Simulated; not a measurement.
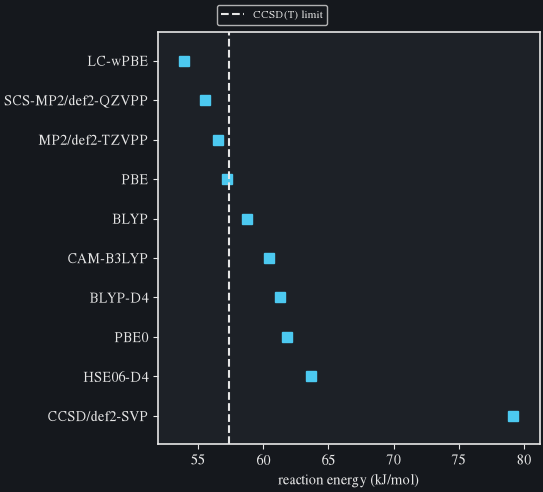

Electronic reaction energy of CH₄OSSn (C[S][Sn][OH]) [singlet] + BH₃SO (OBS) → SnH₂O₂ ([OH][Sn][OH]) [singlet] + CH₅BS₂ (CSBS) (SMILES in brackets) at several levels (functionals in def2-TZVPP unless a basis is named), isolated molecules at PBE0-D4 triple-zeta geometries, minima by their frequencies, no zero-point or thermal terms. The line is frozen-core CCSD(T) at the basis limit (MP2 extrapolated from triple and quadruple zeta, plus CCSD(T) less MP2 in a smaller set). No dispersion term is added to LC-wPBE, PBE, BLYP, CAM-B3LYP and PBE0. The distance of SCS-MP2/def2-QZVPP, MP2/def2-TZVPP and CCSD/def2-SVP to the limit includes basis error. Core potentials past Kr.

Which level comes closest to the line (CCSD(T) limit), and which misses most?

Closest PBE (57.2 kJ/mol), against 57.4 kJ/mol; farthest CCSD/def2-SVP (79.2 kJ/mol).

What do zero-point energy and temperature add?

Zero-point change −3.9 kJ/mol; at 298.15 K and 1 bar the CCSD(T) limit plus thermal terms gives an enthalpy of reaction of 53.6 and a free energy of 51.6 kJ/mol (harmonic PBE0-D4 modes, ideal gas).

Known limits of this run: outer-core shells are correlated without core-valence functions, which makes the correlated values less sure; spin-orbit coupling is left out, and with Sn it can shift these values; one conformer of each flexible molecule.
